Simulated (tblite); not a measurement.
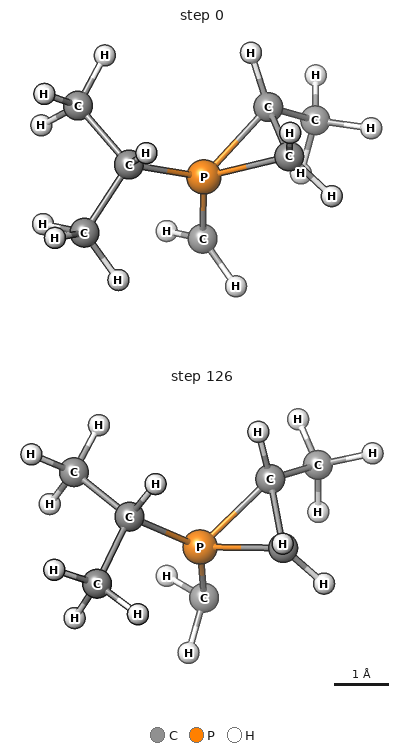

The structure of C$_{7}$H$_{15}$P before (top) and after (bottom) a relaxation, at one scale.

A ball-and-stick model, seen at a tilt.

The calculation used GFN2-xTB geometry optimisation, gas phase (tblite 0.8.0). 

> What changed between the two?

An H atom moves most after the best rigid fit: 1.50 Å. By element the largest moves are H 1.50 Å, C 0.67 Å, P 0.33 Å. Among the contacts that change: C–P 1.760 → 1.912 Å, C–P 1.633 → 1.719 Å, C–H 1.132 → 1.091 Å, C–C 1.530 → 1.505 Å. Among the angles between lasting bonds that change: C–P–C 123.2° → 103.9°, C–P–C 120.2° → 138.3°, H–C–H 122.1° → 109.2°. Groups turn about C–P by about 35°, C–C by about 35°, C–C by about 30°. Over 126 geometry steps the energy falls by 36.7 kcal/mol.

Run time: the GFN2-xTB geometry optimisation behind this (23 atoms in its input) took 0.92 s (wall time) on one thread of Intel Xeon 6975P-C, with a peak memory of 0.18 GiB. The host was shared with other jobs.
